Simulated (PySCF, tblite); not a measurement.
# C₆H₈BrGaS: geometry, infrared bands and NMR shifts

Aim: predict the infrared bands and NMR shifts of C₆H₈BrGaS (`CCc1ccs[c]1[GaH][Br]`).

The runs use tblite 0.8.0 and PySCF 2.14.0, with density-fitted response routines of our own; the level of theory stands in each step. All values are computed, except where a source is named. Atoms are numbered from 0 throughout.

### 1 Starting geometry

17 atoms, charge 0, multiplicity 1; geometry from: force field or distance geometry start.

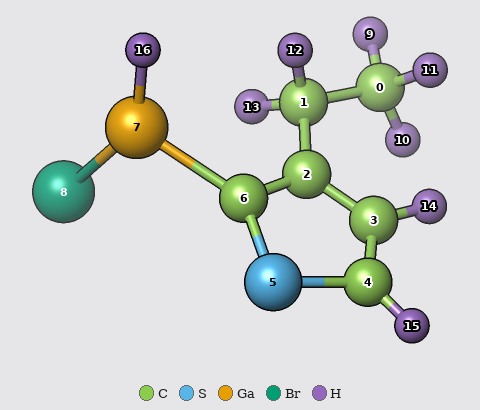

As it starts; carbon green, sulfur blue, gallium amber, bromine teal, hydrogen purple, atoms numbered.

### 2 Optimising the geometry with GFN2-xTB

What the job is given:

```
{"job": {"kind": "relax", "xc": "GFN2-xTB", "basis": "xTB"}, "charge": 0, "multiplicity": 1}
C     -2.111900    -0.315500    -0.413800
C     -0.737400    -0.810700    -0.107400
C      0.262000     0.310100     0.086100
C     -0.091300     1.633100    -0.038400
C      0.900200     2.520200     0.165900
S      2.326500     1.627100     0.491000
C      1.560100     0.077000     0.368800
Ga     2.169500    -1.988400     0.592300
Br     2.876200    -2.592300    -1.686700
H     -2.749500    -1.223100    -0.555300
H     -2.143400     0.391600    -1.262300
H     -2.587800     0.248500     0.443200
H     -0.806600    -1.304500     0.914800
H     -0.350900    -1.536700    -0.839800
H     -1.130400     1.950800    -0.261300
H      0.865700     3.596600     0.132500
H      1.742000    -2.571600     1.960300
```

The run is started by

```bash
OMP_NUM_THREADS=1 python probes_run.py task.json out
```

This one command runs all jobs of the session in turn.

The program printed:

```text
step      E/eV     max force
  0    -692.63659    2.865
  1    -692.91338    1.680
  2    -693.03594    1.191
  3    -693.17732    0.764
  4    -693.23654    0.837
  5    -693.29543    0.841
  6    -693.34254    0.600
  7    -693.37458    0.384
  8    -693.39397    0.363
  9    -693.40684    0.376
 10    -693.41895    0.305
 11    -693.42840    0.282
 12    -693.43781    0.360
 13    -693.44687    0.347
 14    -693.45469    0.224
 15    -693.46095    0.210
 16    -693.46585    0.168
 17    -693.46935    0.175
 18    -693.47250    0.143
 19    -693.47572    0.155
 20    -693.47828    0.115
 21    -693.47995    0.103
 22    -693.48119    0.079
 23    -693.48236    0.109
 24    -693.48348    0.103
 25    -693.48433    0.067
 26    -693.48489    0.063
 27    -693.48537    0.058
 28    -693.48595    0.088
 29    -693.48671    0.094
 30    -693.48761    0.081
 31    -693.48860    0.075
 32    -693.48958    0.078
 33    -693.49051    0.076
 34    -693.49136    0.069
 35    -693.49218    0.075
 36    -693.49294    0.067
 37    -693.49356    0.050
 38    -693.49399    0.042
 39    -693.49430    0.054
 40    -693.49459    0.058
 41    -693.49488    0.047
 42    -693.49516    0.034
 43    -693.49545    0.044
 44    -693.49578    0.049
 45    -693.49623    0.053
 46    -693.49677    0.057
 47    -693.49729    0.051
 48    -693.49770    0.045
 49    -693.49801    0.040
 50    -693.49828    0.044
 51    -693.49853    0.048
 52    -693.49879    0.041
 53    -693.49908    0.044
 54    -693.49938    0.047
 55    -693.49965    0.034
 56    -693.49983    0.031
 57    -693.49993    0.027
 58    -693.50001    0.019
 59    -693.50007    0.022
 60    -693.50015    0.020
 61    -693.50020    0.015
 62    -693.50024    0.012
 63    -693.50026    0.011
 64    -693.50029    0.012
 65    -693.50032    0.013
 66    -693.50036    0.018
 67    -693.50041    0.020
 68    -693.50047    0.018
 69    -693.50054    0.024
 70    -693.50062    0.023
 71    -693.50070    0.025
 72    -693.50079    0.033
 73    -693.50090    0.038
 74    -693.50107    0.039
 75    -693.50127    0.045
 76    -693.50146    0.038
 77    -693.50163    0.038
 78    -693.50180    0.032
 79    -693.50199    0.033
 80    -693.50219    0.032
 81    -693.50235    0.028
 82    -693.50248    0.031
 83    -693.50263    0.032
 84    -693.50283    0.035
 85    -693.50302    0.027
 86    -693.50315    0.026
 87    -693.50327    0.030
 88    -693.50343    0.033
 89    -693.50399    0.059
 90    -693.50459    0.072
 91    -693.50550    0.085
 92    -693.50651    0.111
 93    -693.50789    0.113
 94    -693.50659    0.240
 95    -693.51122    0.094
 96    -693.51362    0.081
 97    -693.51985    0.118
 98    -693.52431    0.165
 99    -693.52740    0.298
100    -693.53201    0.179
101    -693.52419    0.288
102    -693.53482    0.106
103    -693.53616    0.109
104    -693.53740    0.101
105    -693.54045    0.072
106    -693.54151    0.066
107    -693.54301    0.068
108    -693.54369    0.054
109    -693.54449    0.045
110    -693.54493    0.047
111    -693.54532    0.054
112    -693.54577    0.055
113    -693.54648    0.057
114    -693.54756    0.078
115    -693.54921    0.102
116    -693.55131    0.099
117    -693.55347    0.132
118    -693.55632    0.166
119    -693.56018    0.159
120    -693.56157    0.153
121    -693.56509    0.110
122    -693.56711    0.094
123    -693.56977    0.097
124    -693.57065    0.089
125    -693.57206    0.071
126    -693.57314    0.073
127    -693.57487    0.073
128    -693.57582    0.055
129    -693.57651    0.083
130    -693.57718    0.060
131    -693.57804    0.069
132    -693.57902    0.054
133    -693.57959    0.057
134    -693.58036    0.073
135    -693.58116    0.079
136    -693.58264    0.090
137    -693.58405    0.115
138    -693.58537    0.087
139    -693.58582    0.119
140    -693.58677    0.066
141    -693.58721    0.044
142    -693.58768    0.037
143    -693.58801    0.040
144    -693.58825    0.043
145    -693.58848    0.034
146    -693.58879    0.031
147    -693.58912    0.044
148    -693.58941    0.044
149    -693.58954    0.053
150    -693.58992    0.041
151    -693.59041    0.042
152    -693.59136    0.078
153    -693.59205    0.084
154    -693.59256    0.067
155    -693.59345    0.065
156    -693.59440    0.109
157    -693.59529    0.105
158    -693.59667    0.074
159    -693.59631    0.290
160    -693.59919    0.073
161    -693.60081    0.117
162    -693.60261    0.302
163    -693.60590    0.158
164    -693.61014    0.121
165    -693.61556    0.210
166    -693.62078    0.175
167    -693.62895    0.211
168    -693.63367    0.151
169    -693.62407    0.386
170    -693.63779    0.198
171    -693.63969    0.143
172    -693.64264    0.089
173    -693.64460    0.132
174    -693.64615    0.095
175    -693.64743    0.063
176    -693.64833    0.079
177    -693.64932    0.096
178    -693.65013    0.091
179    -693.65087    0.057
180    -693.65157    0.060
181    -693.65227    0.047
182    -693.65277    0.049
183    -693.65310    0.049
184    -693.65333    0.024
185    -693.65348    0.018
186    -693.65357    0.017
187    -693.65363    0.017
188    -693.65370    0.023
189    -693.65376    0.025
190    -693.65384    0.024
191    -693.65396    0.025
192    -693.65411    0.027
193    -693.65424    0.028
194    -693.65435    0.028
195    -693.65446    0.031
196    -693.65461    0.029
197    -693.65477    0.032
198    -693.65493    0.031
199    -693.65507    0.028
200    -693.65520    0.031
201    -693.65537    0.028
202    -693.65556    0.038
203    -693.65572    0.030
204    -693.65582    0.022
205    -693.65589    0.022
206    -693.65597    0.021
207    -693.65608    0.025
208    -693.65621    0.025
209    -693.65639    0.033
210    -693.65664    0.041
211    -693.65701    0.058
212    -693.65753    0.066
213    -693.65819    0.058
214    -693.65890    0.064
215    -693.65969    0.082
216    -693.66048    0.113
217    -693.66137    0.149
218    -693.66297    0.095
219    -693.66368    0.156
220    -693.66474    0.108
221    -693.66552    0.045
222    -693.66603    0.062
223    -693.66648    0.053
224    -693.66690    0.052
225    -693.66714    0.054
226    -693.66738    0.064
227    -693.66777    0.045
228    -693.66828    0.039
229    -693.66897    0.047
230    -693.66944    0.046
231    -693.66989    0.066
232    -693.67016    0.041
233    -693.67036    0.027
234    -693.67049    0.026
235    -693.67065    0.030
236    -693.67079    0.028
237    -693.67092    0.022
238    -693.67104    0.027
239    -693.67114    0.027
240    -693.67122    0.026
241    -693.67133    0.022
242    -693.67146    0.017
243    -693.67154    0.019
244    -693.67161    0.015
245    -693.67165    0.010
246    -693.67168    0.009
```

Relaxation path: (not every step is listed)

| step | energy from step 0 (eV) | largest force (eV/Å) |
| --- | --- | --- |
| 0 | 0.0000 | 2.8651 |
| 1 | -0.2768 | 1.6800 |
| 2 | -0.3994 | 1.1908 |
| 3 | -0.5407 | 0.7640 |
| 4 | -0.6000 | 0.8372 |
| 5 | -0.6588 | 0.8413 |
| 6 | -0.7060 | 0.6001 |
| 7 | -0.7380 | 0.3840 |
| 8 | -0.7574 | 0.3631 |
| 31 | -0.8520 | 0.0749 |
| 54 | -0.8628 | 0.0471 |
| 77 | -0.8650 | 0.0379 |
| 100 | -0.8954 | 0.1792 |
| 123 | -0.9332 | 0.0968 |
| 146 | -0.9522 | 0.0315 |
| 169 | -0.9875 | 0.3865 |
| 192 | -1.0175 | 0.0266 |
| 215 | -1.0231 | 0.0825 |
| 238 | -1.0344 | 0.0270 |
| 241 | -1.0347 | 0.0217 |
| 242 | -1.0349 | 0.0175 |
| 243 | -1.0350 | 0.0191 |
| 244 | -1.0350 | 0.0147 |
| 245 | -1.0351 | 0.0102 |
| 246 | -1.0351 | 0.0095 |

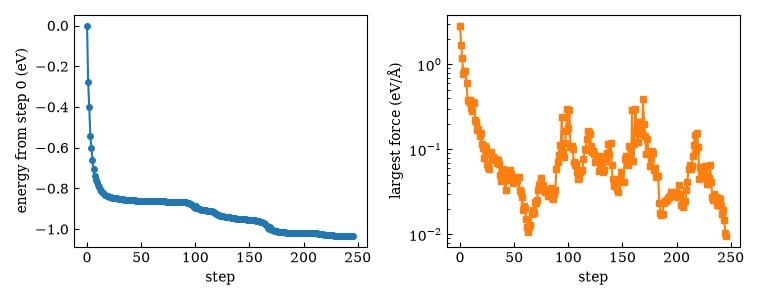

Energy and force, step by step.

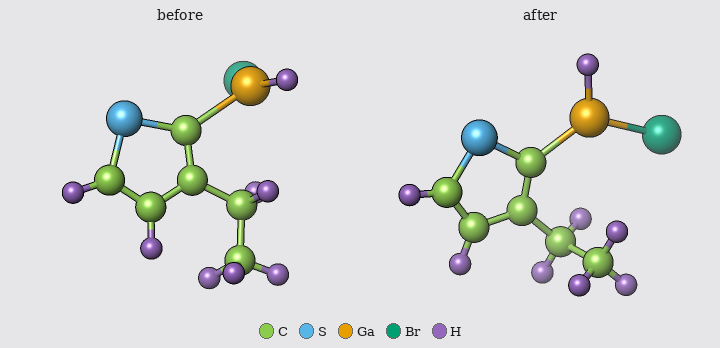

Before and after, at one scale.

Close pairs (by a distance rule), those that changed most:

| bond | before (Å) | after (Å) | change (Å) |
| --- | --- | --- | --- |
| C6–Ga7 | 2.165 | 1.982 | -0.183 |
| Ga7–Br8 | 2.461 | 2.281 | -0.180 |
| C1–H12 | 1.137 | 1.097 | -0.040 |
| C2–C3 | 1.375 | 1.415 | +0.040 |
| C0–C1 | 1.493 | 1.529 | +0.037 |
| C0–H11 | 1.131 | 1.095 | -0.036 |
| C3–H14 | 1.109 | 1.076 | -0.033 |
| C0–H9 | 1.118 | 1.086 | -0.032 |

The end geometry stands in the next job.

### 3 Vibrational analysis with GFN2-xTB

What the job is given:

```
{"job": {"kind": "ir", "xc": "GFN2-xTB", "basis": "xTB"}, "charge": 0, "multiplicity": 1}
C     -1.892360    -0.852511    -0.029915
C     -0.830511    -0.391164    -1.029246
C      0.146121     0.534056    -0.366842
C      0.099411     1.946614    -0.440227
C      1.069080     2.549307     0.294950
S      2.067407     1.416052     1.106632
C      1.163255     0.086369     0.437174
Ga     1.754155    -1.722229     0.993968
Br     0.905480    -3.702890     0.245598
H     -2.597134    -1.525961    -0.509730
H     -2.435865    -0.000667     0.373329
H     -1.419415    -1.384562     0.801823
H     -0.300461    -1.269316    -1.417958
H     -1.308200     0.120308    -1.866603
H     -0.628756     2.483766    -1.022799
H      1.265613     3.596995     0.411121
H      2.935183    -1.872136     2.008814
```

The program printed:

```text
mode    cm-1     km/mol
  1      19.5      2.72
  2      58.8      3.18
  3      82.9      4.55
  4      96.1      1.66
  5     108.8      3.32
  6     147.5      0.77
  7     198.0      2.61
  8     233.4      7.67
  9     302.1     38.80
 10     308.2     26.28
 11     341.9     40.52
 12     381.8     37.73
 13     423.0      5.15
 14     542.6      1.93
 15     554.4    325.22
 16     614.0      2.30
 17     663.0      1.33
 18     755.6     11.74
 19     813.1      3.47
 20     833.4     11.58
 21     836.3     11.29
 22     880.8     19.85
 23     945.5      5.05
 24    1029.4      4.10
 25    1063.4      0.82
 26    1074.7      3.53
 27    1094.6      1.06
 28    1184.8      7.28
 29    1230.5      1.19
 30    1303.3      0.72
 31    1385.8      7.88
 32    1404.0      4.58
 33    1422.7     11.49
 34    1467.4      6.33
 35    1482.6      7.01
 36    1489.8      2.43
 37    1537.0     19.33
 38    1624.8    359.66
 39    2917.4     28.08
 40    2939.7     52.53
 41    2989.9     38.01
 42    3033.7     27.68
 43    3048.7     19.43
 44    3118.6     19.10
 45    3158.4      8.00
```

Which atoms move in the most intense modes:

| cm⁻¹ | km/mol | atoms |
| --- | --- | --- |
| 302 | 38.8 | H16 57 % |
| 342 | 40.5 | C6 27 %, H16 24 % |
| 382 | 37.7 | C6 16 %, C3 13 %, C2 12 %, Ga7 11 % |
| 554 | 325.2 | H16 95 % |
| 1625 | 359.7 | H16 98 % |
| 2917 | 28.1 | H12 92 % |
| 2940 | 52.5 | H11 92 % |
| 2990 | 38.0 | H13 92 % |

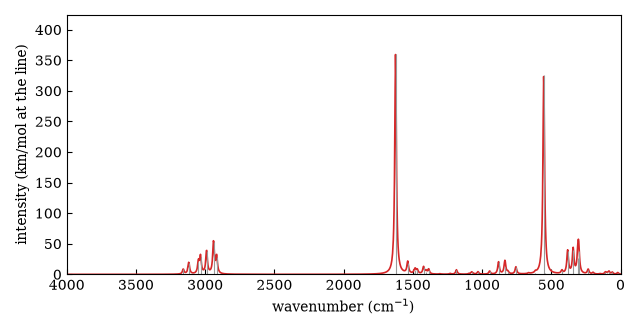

The infrared spectrum from these modes, unscaled. Lines are broadened to a width of 14 cm⁻¹ (Lorentzian).

### 4 Nuclear shieldings: PBE0/pcSseg-1

Same as in step 3 but for these lines:

```diff
@@ -1,2 +1,2 @@
-{"job": {"kind": "ir", "xc": "GFN2-xTB", "basis": "xTB"}, "charge": 0, "multiplicity": 1}
+{"job": {"kind": "nmr", "xc": "PBE0", "basis": "pcSseg-1"}, "charge": 0, "multiplicity": 1}
 C     -1.892360    -0.852511    -0.029915
```

With the program's defaults for keys left out, this is: GIAO PBE0/pcSseg-1 NMR shielding, non-relativistic, gas phase.

The program printed:

```text
coarse grid: 71920 points
cycle   1  E = -5129.0907838991  dE = -4.379e-01  |g| = 1.238e+00  |ddm| = 4.319e+00
cycle   2  E = -5128.9793263460  dE =  1.115e-01  |g| = 1.339e+00  |ddm| = 1.618e+00
cycle   3  E = -5129.1970469685  dE = -2.177e-01  |g| = 2.855e-01  |ddm| = 1.248e+00
cycle   4  E = -5129.2112216490  dE = -1.417e-02  |g| = 1.176e-01  |ddm| = 4.296e-01
cycle   5  E = -5129.2145363239  dE = -3.315e-03  |g| = 2.764e-02  |ddm| = 1.551e-01
cycle   6  E = -5129.2146876942  dE = -1.514e-04  |g| = 6.282e-03  |ddm| = 2.998e-02
cycle   7  E = -5129.2146957901  dE = -8.096e-06  |g| = 2.037e-03  |ddm| = 7.679e-03
final grid: 148336 points
cycle   8  E = -5129.2146832787  dE =  1.335e-06  |g| = 3.103e-03  |ddm| = 5.487e-03
cycle   9  E = -5129.2146789879  dE =  4.291e-06  |g| = 5.121e-03  |ddm| = 7.953e-03
cycle  10  E = -5129.2146856323  dE = -6.644e-06  |g| = 4.815e-04  |ddm| = 5.155e-03
cycle  11  E = -5129.2146856960  dE = -6.370e-08  |g| = 6.212e-05  |ddm| = 5.390e-04
cycle  12  E = -5129.2146856968  dE = -8.040e-10  |g| = 1.476e-05  |ddm| = 6.941e-05
converged SCF energy = -5129.2146856968

GIAO shielding tensors (ppm)
atom      isotropic    diamagn.    paramagn.     s11        s22        s33       span
  0 C      160.817     248.024     -87.207    140.505    159.537    182.408     41.903
  1 C      157.373     244.880     -87.507    145.432    154.474    172.213     26.781
  2 C       23.582     257.373    -233.790    -55.507     -8.169    134.423    189.930
  3 C       53.558     249.745    -196.187    -25.772     48.158    138.288    164.060
  4 C       42.830     263.099    -220.270    -46.533     31.410    143.611    190.144
  5 S      229.293    1057.814    -828.522     76.867    245.822    365.188    288.321
  6 C       38.354     261.250    -222.896    -40.650     22.748    132.966    173.616
  7 Ga    1266.340    2636.068   -1369.728   1241.139   1259.341   1298.540     57.401
  8 Br    2496.686    3126.410    -629.724   1988.749   2679.714   2821.595    832.846
  9 H       30.160      28.933       1.227     25.350     27.345     37.784     12.434
 10 H       30.365      30.424      -0.059     25.796     29.150     36.148     10.352
 11 H       30.294      31.234      -0.940     25.337     30.756     34.790      9.452
 12 H       28.013      31.083      -3.070     23.047     28.387     32.606      9.559
 13 H       28.908      30.765      -1.856     23.705     27.821     35.198     11.492
 14 H       24.423      32.385      -7.961     20.921     25.506     26.844      5.923
 15 H       24.121      30.712      -6.591     21.170     23.634     27.559      6.389
 16 H       25.077      26.079      -1.002     17.227     21.145     36.859     19.632
```

Wall time 1.9 min (1 thread of Arm Neoverse N1, shared host); peak memory 1.2 GiB.

Shifts follow as δ = σ(reference) − σ, with reference shieldings (ppm) from runs at the same level and on the same kind of geometry: 1H TMS 31.72, 13C TMS 186.9, 33S CS2 504, 79Br HBr 2622. The references are single molecules in the gas phase. Atoms listed in one row are averaged.

| atoms | environment | σ (ppm) | δ (ppm) |
| --- | --- | --- | --- |
| C2 | substituted aromatic carbon | 23.6 | 163.3 |
| C6 | substituted aromatic carbon next to the ring sulfur | 38.4 | 148.6 |
| C4 | aromatic CH next to the ring sulfur | 42.8 | 144.1 |
| C3 | aromatic CH | 53.6 | 133.4 |
| C1 | sp3 CH2 on an aromatic ring | 157.4 | 29.6 |
| C0 | methyl carbon | 160.8 | 26.1 |
| H15 | hydrogen on an aromatic CH next to the ring sulfur | 24.12 | 7.60 |
| H14 | hydrogen on an aromatic CH | 24.42 | 7.29 |
| H16 | hydrogen on a Ga bonded to C, Br | 25.08 | 6.64 |
| H12, H13 | hydrogen on an sp3 CH2 on an aromatic ring | 28.46 | 3.26 |
| H9, H10, H11 | hydrogen on a methyl carbon | 30.27 | 1.44 |
| S5 | aromatic ring sulfur | 229 | 274 |
| Ga7 | Ga bonded to C, Br, H | 1266 | – |
| Br8 | bromine bonded to Ga | 2497 | 125 |

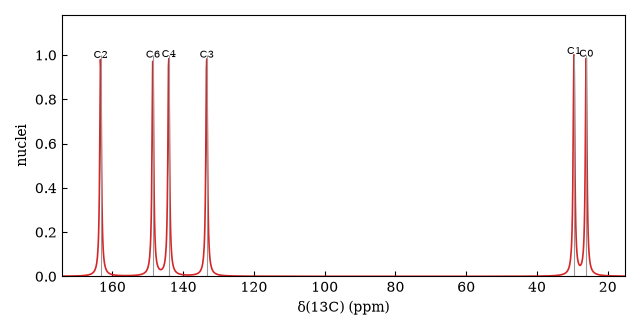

13C lines at the computed shifts, without couplings. Lines are broadened to a width of 0.55 ppm (Lorentzian).

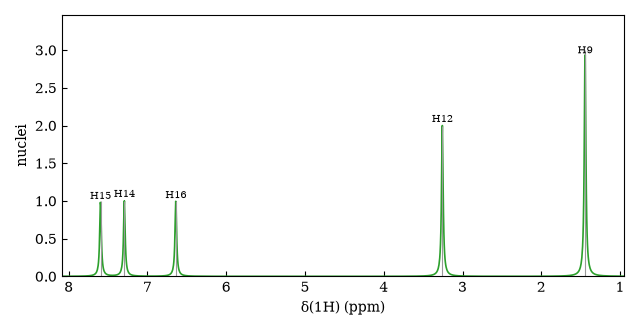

1H lines at the computed shifts, without couplings. Lines are broadened to a width of 0.02 ppm (Lorentzian).

Charges from the same density, by scheme (e):

| atoms | Mulliken | IAO | Hirshfeld | ESP fit |
| --- | --- | --- | --- | --- |
| C0 | -0.27 | -0.40 | -0.12 | -0.38 |
| C1 | -0.14 | -0.25 | -0.07 | 0.31 |
| C2 | -0.17 | 0.01 | -0.01 | -0.15 |
| C3 | 0.01 | -0.19 | -0.07 | -0.26 |
| C4 | -0.25 | -0.30 | -0.07 | -0.21 |
| S5 | 0.28 | 0.36 | 0.10 | 0.00 |
| C6 | -0.67 | -0.45 | -0.17 | -0.08 |
| Ga7 | 0.88 | 0.56 | 0.41 | 0.50 |
| Br8 | -0.41 | -0.25 | -0.17 | -0.23 |

Mulliken charges:

C0 -0.27; C1 -0.14; C2 -0.17; C3 0.01; C4 -0.25; S5 0.28; C6 -0.67; Ga7 0.88; Br8 -0.41; H9 0.12; H10 0.11; H11 0.12; H12 0.14; H13 0.12; H14 0.07; H15 0.13; H16 -0.07

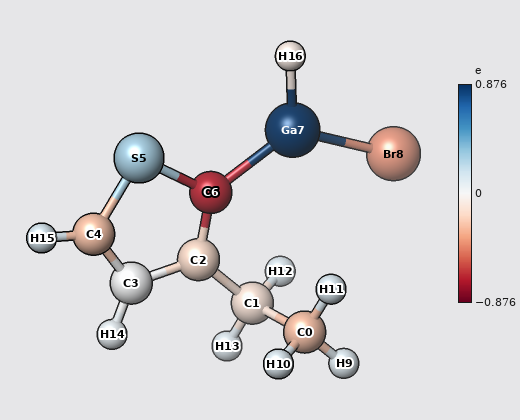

Mulliken charges, as colours on the atoms.

Mayer bond orders: C0–C1 1.04, C1–C2 1.06, C2–C3 1.29, C3–C4 1.54, C4–S5 1.21, S5–C6 1.15, C6–Ga7 0.76, Ga7–Br8 0.90, C6–C2 1.49.

Ring of atoms C2, C3, C4, S5, C6: NICS(0) -12.3, NICS(1) -11.7, NICS(1)zz -26.7 ppm (means of both faces).

### 5 What came out

| quantity | value |
| --- | --- |
| strongest single infrared mode (GFN2-xTB) | 1625 cm⁻¹, 360 km/mol |
| zero-point energy (GFN2-xTB) | 73.1 kcal/mol |
| 13C shifts against TMS (PBE0/pcSseg-1) | 163.3, 148.6, 144.1, 133.4, 29.6, 26.1 ppm |
| 1H shifts against TMS (PBE0/pcSseg-1, means over atoms taken as alike) | 7.60, 7.29, 6.64, 3.26, 1.44 ppm |
| 33S shifts against CS2 (PBE0/pcSseg-1) | 274 ppm |
| 79Br shifts against HBr (PBE0/pcSseg-1) | 125 ppm |
| shieldings of Ga (PBE0/pcSseg-1) | Ga7 1266.3 ppm |

In words: The optimisation took 246 steps and gained 1.035 eV; among the close pairs (by a distance rule), C6–Ga7 changed most, from 2.165 to 1.982 Å. All 45 modes are real, so the xTB geometry is a minimum. The strongest single mode, at 1625 cm⁻¹, moves mainly H16. GFN2-xTB is a fitted tight-binding method: band positions and strengths are rough. Its intensities can rank the bands wrongly. At PBE0/pcSseg-1: The widest tensor belongs to Br8: span 833 ppm, with a paramagnetic part of -630 ppm. NICS(1)zz of -27 ppm above the planar ring from C2 marks a diatropic (aromatic) ring current. Spin-orbit coupling is left out, which matters for shieldings and couplings at and beside the heavy atoms.
